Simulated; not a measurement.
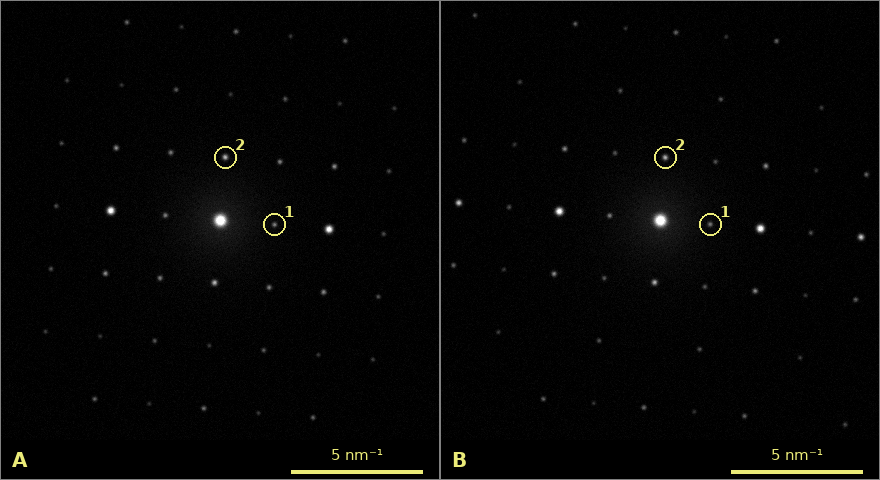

Kinematic electron diffraction patterns (200 kV, B = 0.5 Å², same scale) along [101] of the run's own cell, for the start and the end of one relaxation of TaBiBr5 with DFT PBE, scalar-relativistic, plane waves, PAW. k mesh 8×8×6. The start is a generated model structure, and the relaxation ends in the nearest stationary point of its symmetry, not necessarily the ground state. Spot 1 is 0 -1 0 and spot 2 is 1 0 -1 in both.

Start structure:

```
Ta Bi Br
1.0
     4.77839    0.00000    0.00000
     0.00000    4.77839    0.00000
     0.00000    0.00000    8.39254
Ta Bi Br
1 1 5
Cartesian
  2.3892 2.3892 0.0000
  0.0000 0.0000 4.1963
  2.3892 0.0000 6.0947
  0.0000 2.3892 6.0947
  2.3892 0.0000 2.2979
  0.0000 2.3892 2.2979
  0.0000 0.0000 0.0000
```

**Which pattern belongs to the start structure, and which to the relaxed one?**

A is the start: its cell gives d(1) = 4.778 Å, d(2) = 4.152 Å and an angle of 90.0°. B is the relaxed structure, with d(1) = 5.185 Å (+8.5 %), d(2) = 4.171 Å (+0.5 %) and 90.0°.

**Summarise the relaxation behind the change.**

The volume changed by -1.5 % to 26.98 Å³ an atom; with the mean shift removed, the atoms moved by up to 0.17 Å relative to the cell; the space group stayed P4/mmm (No. 123); the free energy fell by 62 meV an atom. Relaxed cell: a = 5.185 Å, b = 5.185 Å, c = 7.024 Å, α = 90.00°, β = 90.00°, γ = 90.00°.

Run time: the PBE cell relaxation behind this (7 atoms in its input) needed 6 min on one thread of Intel Xeon 6975P-C (Granite Rapids), with a peak memory of 0.98 GiB. The command was `dft run input.yaml --threads 1 --pin off --max-ram 2560MiB --backend cpu --events-out ev --progress --plain --runs-dir out`. The host was shared, so the time is rough. The program was a development build.
